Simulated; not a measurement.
**Single-point calculation of LaBi**

LaBi (2 atoms in the cell), computed with DFT, PBE, plane waves, PAW, no spin polarisation.

The structure was built on a prototype by a generator; it need not be a known phase. Figures and captions count atoms from 1; the log counts them from 0 in places.

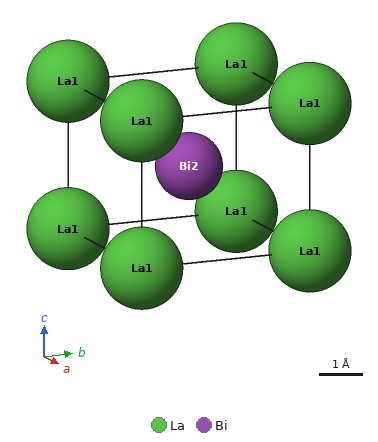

*The input geometry (spheres-only view of the cell of the calculation, seen slightly off an axis; atoms are numbered from 1 in the order of the input).*

## Results in brief

```tsv
quantity	value
outcome	converged
space group (tolerance 0.01 Å)	P4/mmm (123)
electrons treated	26
free energy	−18648.3748 eV
Fermi energy	12.132 eV
gap on the k-point mesh	none (metallic)
pressure	−0.27 GPa
largest force (length of the vector)	under 0.001 eV/Å
hardware	1 thread of AMD EPYC (Zen 3), 189 GiB of memory available, shared host
wall time	4.8 s
peak memory	0.36 GiB
```

## Notes

These settings are looser than, or depart from, a standard set-up, so the numbers are not reference values for this system. The k-point mesh is coarse (a preliminary or cheap run), so energies and forces are approximate. Spin–orbit coupling is left out, which matters for Bi.

## Input file
```yaml
crystal:
  lattice:
    - [4.28758184, 0.0, 0.0]
    - [0.0, 4.28758184, 0.0]
    - [0.0, 0.0, 3.54003195]
  atoms:
    - { symbol: La, position: [0.0, 0.0, 0.0] }
    - { symbol: Bi, position: [0.5, 0.5, 0.5] }
basis:
  ecutwfc: 420
kpoints:
  mp_grid: { grid: [4, 4, 6] }
hamiltonian:
  xc: pbe
scf:
  occupations: { method: gaussian, width: 0.1 }
output:
  forces: true
  stress: true
  eigenvalues: true
```

Command:
```bash
dft run input.yaml --threads 1 --pin off --max-ram 2560MiB --backend cpu --events-out ev --progress --plain --runs-dir out
```

## Output
```
Engine: dft, x86_64-unknown-linux-gnu
Pseudopotentials: kind: paw
Pseudopotential: La, paw, valence charge 11, recommended cutoff 420 eV (normal), La.paw
Pseudopotential: Bi, paw, valence charge 15, recommended cutoff 420 eV (normal), Bi.paw
Functional definition: PBE
  parameter kappa = 0.804
  parameter beta = 0.06672455060314922
  exchange = pbe_x(kappa = kappa, mu = beta*pi^2/3)
  correlation = pbe_c(beta = beta)
Crystal: 2 atoms, lattice volume = 65.078 Å³
Basis set: ecut = 420 eV, 1259 PW (Γ), exchange–correlation on 60×60×48 points (8 copies of the dense FFT grid, shifted against one another)
Bands: 17, of which v1, the nominal top of the filled ones, is band 13 counted from 1 (12 counted from 0)
Symmetry: 16 space group operations
Space group: P4/mmm (ITA 123), of the structure as read, at distance tolerance 4.0e-5 Å
k-points: 24 of 96
Non-local potential: La, projectors of the file, l = 0: 3, l = 1: 2, l = 2: 2, l = 3: 3
Non-local potential: Bi, projectors of the file, l = 0: 2, l = 1: 2, l = 2: 2, l = 3: 2
PAW form: soft (Blöchl's): semilocal exchange-correlation on the pseudo side does not see the compensation charge
PAW one-centre angular grid: La, 590 points (default); XC on 64 Gauss nodes
PAW one-centre angular grid: Bi, 590 points (default); XC on 64 Gauss nodes
Initial density: superposition of atomic densities (neutral atoms: chi_scale 0, normalization atom), corrected by the library's trained network
Initial wavefunctions: pseudopotential atomic-orbital guess
Functional: x = pbe(κ = 0.804, μ = 0.2195149727645171), c = pbe(β = 0.06672455060314922)
SCF iter   1: F=—  HF=-18648.382344 eV  |F-HF|=—  |Δ(HF+E_count)|=         —  Δρ=5.77e-3  dr2=4.80e-2  ethr=1.77e-3  ⟨swp⟩=4.2  Hψ=1715  notcnv=0
preconditioner: auto → Kerker (q_TF=auto, 2.341 Å⁻¹)  [metal: Δε(μ)=0.099 eV  Ē_g=16.131 eV  σ=0.100 eV  W_gap=0.47  n_scr=18 (ndim 8)  ℏωp=22.6 eV  f_vac=0.000  D(μ)=1.12/eV (n_scr^D=4)]
SCF iter   2: F=—  HF=-18648.377227 eV  |F-HF|=—  |Δ(HF+E_count)|=   5.12e-3  Δρ=3.70e-3  dr2=1.83e-2  ethr=1.85e-4  ⟨swp⟩=1.0  Hψ=613  notcnv=0
preconditioner: auto → Resta (q_TF=auto, 2.341 Å⁻¹)  ε∞=3.0  [insulator: Δε(μ)=0.123 eV  Ē_g=16.083 eV  σ=0.100 eV  W_gap=0.54  n_scr=18 (ndim 8)  ℏωp=22.6 eV  f_vac=0.000  D(μ)=1.10/eV (n_scr^D=4)  ε∞_Penn≈3.0]
SCF iter   3: F=—  HF=-18648.374822 eV  |F-HF|=—  |Δ(HF+E_count)|=   2.40e-3  Δρ=6.65e-4  dr2=3.11e-4  ethr=7.03e-5  ⟨swp⟩=2.2  Hψ=640  notcnv=0
SCF iter   4: F=—  HF=-18648.374777 eV  |F-HF|=—  |Δ(HF+E_count)|=   4.51e-5  Δρ=2.38e-4  dr2=3.18e-5  ethr=1.20e-6  ⟨swp⟩=2.1  Hψ=729  notcnv=0
SCF iter   5: F=—  HF=-18648.374814 eV  |F-HF|=—  |Δ(HF+E_count)|=   3.72e-5  Δρ=6.69e-5  dr2=5.78e-6  ethr=1.22e-7  ⟨swp⟩=2.0  Hψ=512  notcnv=0
SCF iter   6: F=—  HF=-18648.374814 eV  |F-HF|=—  |Δ(HF+E_count)|=   1.26e-8  Δρ=1.88e-5  dr2=4.02e-7  ethr=2.22e-8  ⟨swp⟩=2.1  Hψ=627  notcnv=0
SCF iter   7: F=-18648.374814 eV  HF=-18648.374814 eV  |F-HF|=1.44e-9  |Δ(HF+E_count)|=   2.61e-9  Δρ=3.03e-6  dr2=4.54e-9  ethr=3.85e-10  ⟨swp⟩=7.0  Hψ=2238  notcnv=0
SCF 1 converged in 7 iterations: F = -18648.374814 eV  dr2 = 4.54e-9
  greatest PAW one-centre occupation: 0.987 electrons in one spin orbital (limit 2), on the Bi atom at site 1 (counted from 0), in its partial waves of l = 2
```

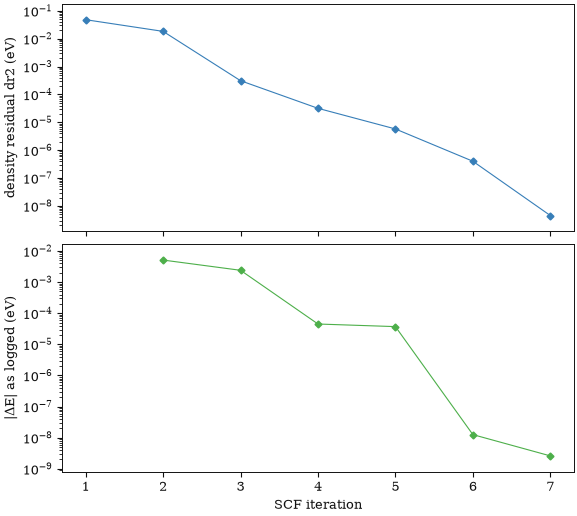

*Convergence of the self-consistent field: density residual dr2 and size of the energy change against the SCF iteration.*

The residual falls at every step.

```
SCF converged after 7 iterations
Free energy (F): -18648.374814 eV
Harris-Foulkes:  -18648.374814 eV  (|F-HF|=1.44e-9)
Internal energy: -18648.368461 eV  (E = F + TS)
E sigma→0 (E₀):  -18648.371638 eV
Entropy (-TS):   -0.006353 eV (-3.177 meV/atom)
Fermi energy:    12.132274 eV
--- Per-component energies (eV) ---
  E_band       = -108.745775
  E_kinetic    = 495.917949
  E_local      = -1785.052683  (includes V_loc(G=0)·N_el)
  E_nonlocal   = 654.157690
  E_hartree    = 584.342488
  E_xc         = -290.268620
  E_vxc        = -291.671746  (∫ρ·V_xc dr)
  E_paw        = -16080.758045  (= ΣΔE_a)
  E_vpaw       = -350.782223  (= ΣTr[D̂ρ^β])
  E_aug_tail   = -0.000442  (compensation charges beyond the density's cutoff)
  E_ewald      = -2226.706798
  E_smearing   = -0.006353  (= −TS)
  E_closure    = 0.000000  (closes the sum)
  Σ components = -18648.374814   (vs F -18648.374814, Δ=0.00e0)
--- Forces (eV/Å), atoms counted from 1 ---
  atom   1  La    -0.00000000     0.00000000     0.00000000
  atom   2  Bi     0.00000000     0.00000000     0.00000000
  max |Σ_I F_I| component: 8.84e-29 eV/Å
--- Stress (GPa, compression-positive) ---
       -1.243288       0.000000       0.000000
        0.000000      -1.243288       0.000000
        0.000000       0.000000       1.664189
  P = ⅓ Tr σ = -0.2741 GPa (-2.741 kbar)
--- Band table (eV; the first three rows and the last of 24) ---
  k-point 0: bands = ["-21.0889", "-10.2867", "-10.1947", "-10.1947", "-10.1721", "-10.1626", "-4.7277", "-4.7277", "-4.2165", "0.6412", "11.1953", "11.2299", "11.5406", "11.5406", "13.3829", "13.4645", "13.4645"]
  k-point 1: bands = ["-21.0583", "-10.2537", "-10.2073", "-10.2073", "-10.1708", "-10.1611", "-4.6849", "-4.6849", "-4.5625", "0.9726", "11.1359", "11.4218", "11.4218", "11.4337", "12.5338", "13.4681", "13.4681"]
  k-point 2: bands = ["-20.9960", "-10.2324", "-10.2324", "-10.1880", "-10.1681", "-10.1582", "-5.1746", "-4.5979", "-4.5979", "1.7482", "8.8137", "11.0182", "11.0182", "11.9669", "13.3818", "13.4761", "13.5529"]
  k-point 23: bands = ["-20.9393", "-10.2560", "-10.2560", "-10.1912", "-10.1405", "-10.1280", "-5.2896", "-4.7337", "-4.7337", "2.5918", "8.1676", "8.6031", "8.6031", "13.5125", "13.6154", "13.6154", "13.7165"]
```
